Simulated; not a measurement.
# Electrostatic potential of five layers of 1T-PtSe₂

Five layers of 1T-PtSe₂ between vacuum on both sides (PBE-D3(BJ), 12 × 12 k-points in the plane). The curve is the electrostatic potential energy of an electron, averaged over planes parallel to the surface; zero is the Fermi level.

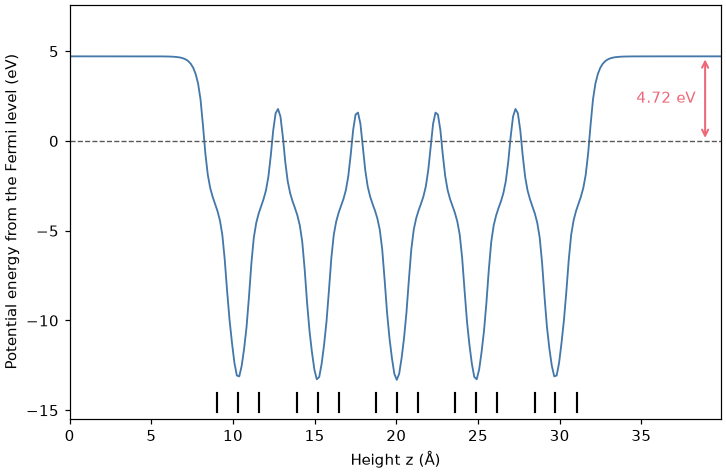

Away from the layers the potential is flat, and its height above the Fermi level is the work function: 4.72 eV on both faces. The ticks at the foot mark the 15 atomic layers, 22.1 Å from the first to the last. Near the atoms the curve depends on how their cores are smoothed; only its flat parts count here.

Unless a measurement is named, the values are calculated.

The run (SCF, bands and DOS, PBE-D3(BJ), PtSe2, 15 atoms, k-mesh 12×12×1, cutoff 420 eV) took 4.6 min on 4 threads of Arm Neoverse N1, shared host.
